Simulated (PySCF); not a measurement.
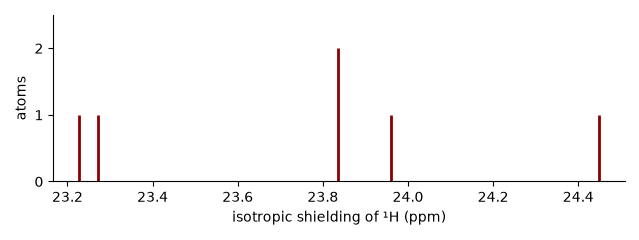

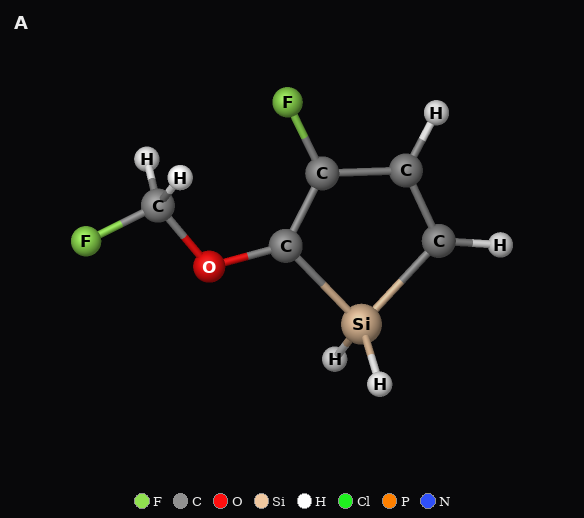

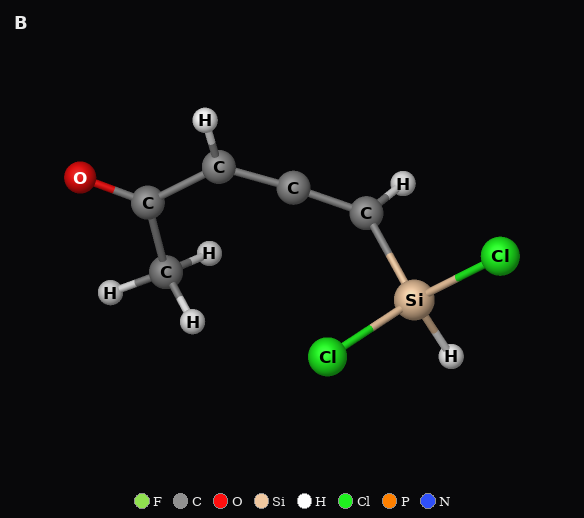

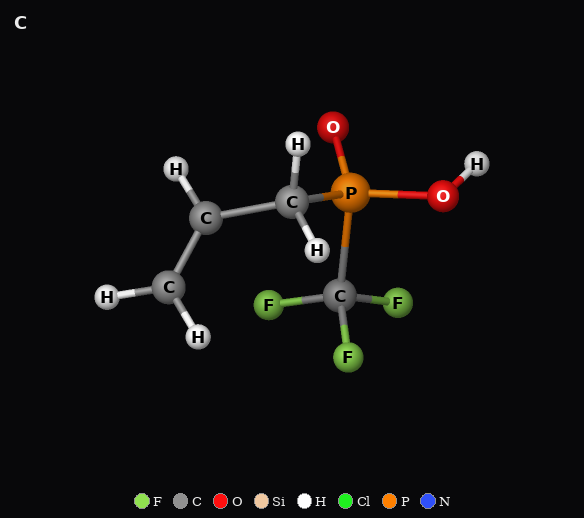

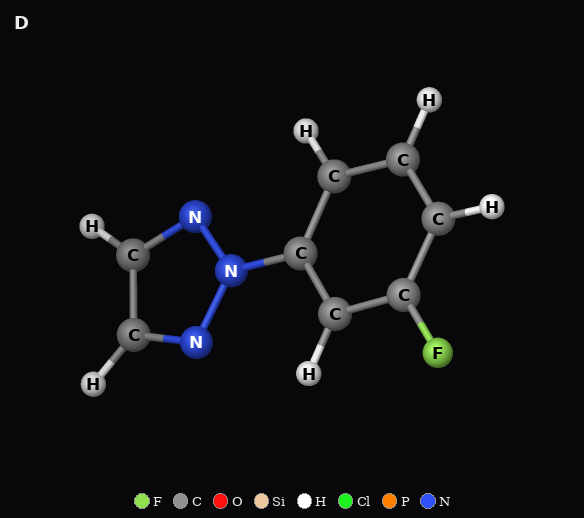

The sticks are computed shieldings of one of the molecules, for one fixed geometry (GFN2-xTB) with near-equal lines merged to their mean. Low shielding means a high chemical shift. Method: GIAO PBE0/pcSseg-1 NMR shielding, non-relativistic, gas phase (PySCF 2.14.0).

**Match the spectrum to a structure.**

D, `Fc1cccc(-n2nccn2)c1`. Its 6 H atoms give lines at 23.23, 23.27, 23.83 (2 atoms), 23.96, 24.45 ppm.

The geometry is semi-empirical. Around P, Si such bond lengths and angles can be off by a tenth of an ångström or more and by several degrees, and values that hang on the shape move with them.

Time and hardware: 4 timed runs behind this (PBE0/pcSseg-1 NMR shielding; inputs of 15 to 18 atoms) took 19 to 66 s of wall time each, on one thread of AMD EPYC 9R45 or Arm Neoverse V1. The hosts were shared with other jobs.
